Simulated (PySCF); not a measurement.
# C₄H₅BF₂: what the fields show

Input

```
{"job": {"kind": "uv", "xc": "wB97X-D", "basis": "def2-SVPD", "nstates": 8, "ntriplets": 3}, "charge": 0, "multiplicity": 1}
F      2.850701    -0.250083    -0.955659
B      2.088193    -0.190364     0.119717
C      0.570799    -0.008086    -0.067347
C     -0.257551     0.137953    -1.123029
C     -1.522289     0.142223    -0.323052
C     -0.591848     0.054200     0.911174
F     -0.779071    -1.053159     1.698468
H      2.622787    -0.280787     1.159752
H     -0.089830     0.239791    -2.180033
H     -2.140375    -0.745058    -0.450794
H     -2.147262     1.031740    -0.393266
H     -0.603055     0.920946     1.578041
```

Run with:

```sh
OMP_NUM_THREADS=1 python probes_run.py task.json out
```

Geometry: GFN2-xTB.

Computed with wB97X-D/def2-SVPD, SCF density, gas phase (PySCF 2.14.0).

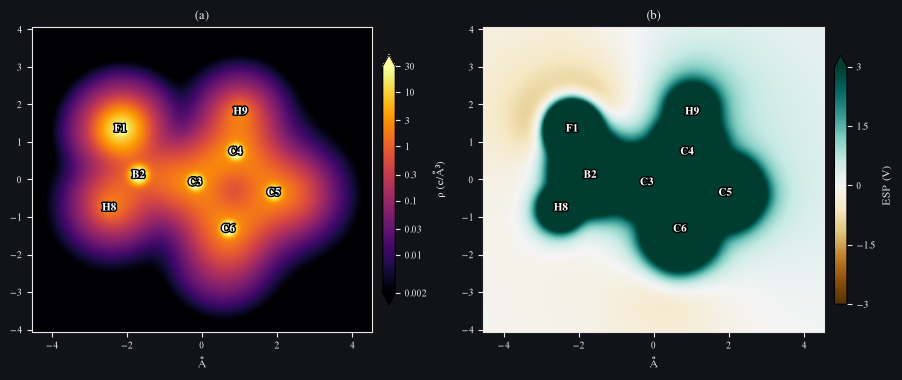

Figure 1. (a) total electron density; (b) electrostatic potential on the plane of atoms B2, C3 and C6.

Q: Describe what can be read from this map.

A: The plane passes through F, B, C and H nuclei. B–F (1.32 Å): ρ at the midpoint is about 2.2 e/Å³. C–C (1.35 Å): the density is about 2.2 e/Å³ at the midpoint. C–B (1.54 Å): the density is about 1.5 e/Å³ at the midpoint. C–H (1.08 Å): the density is about 2.1 e/Å³ at the midpoint. C–C (1.50 Å): the density is about 1.7 e/Å³ at the midpoint. In this plane, outside the dense part of the molecule, the potential is most negative (−0.9 V) near F1.

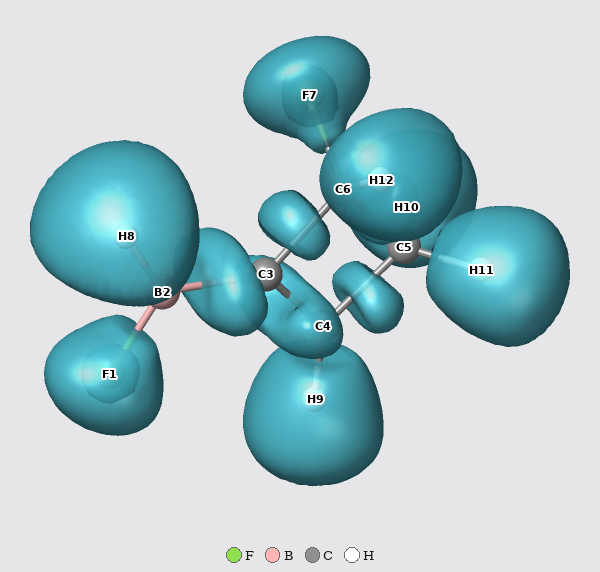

Figure 2. Isosurface of the electron localisation function at 0.75 (cyan), seen at a tilt. Core shells and regions of very low density are left out.

Q: Identify the bonds, lone pairs and shells in this picture.

A: The surface consists of one region between bonded B–C atoms (shared pairs), four regions between bonded C–C atoms (shared pairs), five regions around hydrogen nuclei and two regions on F in which the atom's valence shell and bonds are merged. Along the contacts the grid gives the following. B–F (1.32 Å): the ELF peaks at about 0.85 between the atoms (a shared but strongly polarised pair). C–C (1.35 Å): the ELF peaks at about 0.90 between the atoms; a covalent bond.

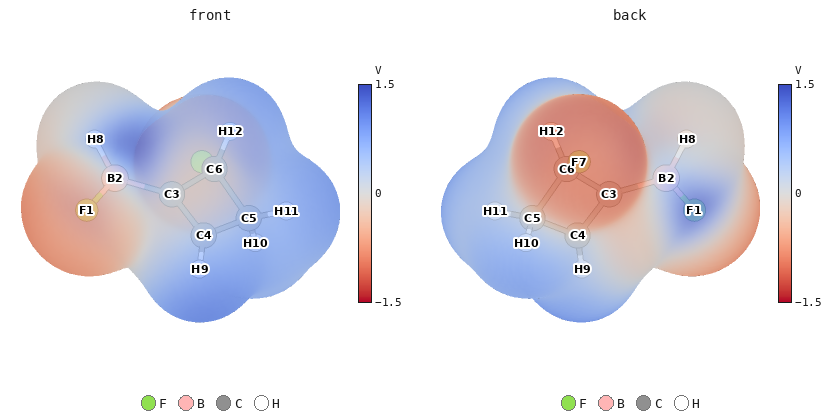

Figure 3. The molecular electrostatic potential painted on the density surface at 0.001 e/bohr³, seen from the front and from behind; red is negative and blue positive.

Q: Describe the electrostatic potential map.

A: The most negative region (about −1.0 V) lies over F7, the most positive (about +1.1 V) over B2.

Cost: the TDDFT wB97X-D/def2-SVPD run behind this (12 atoms in its input) took 58 s (wall time) on one thread of Arm Neoverse N1, with a peak memory of 0.75 GiB. The host was shared with other jobs, which can slow a run.
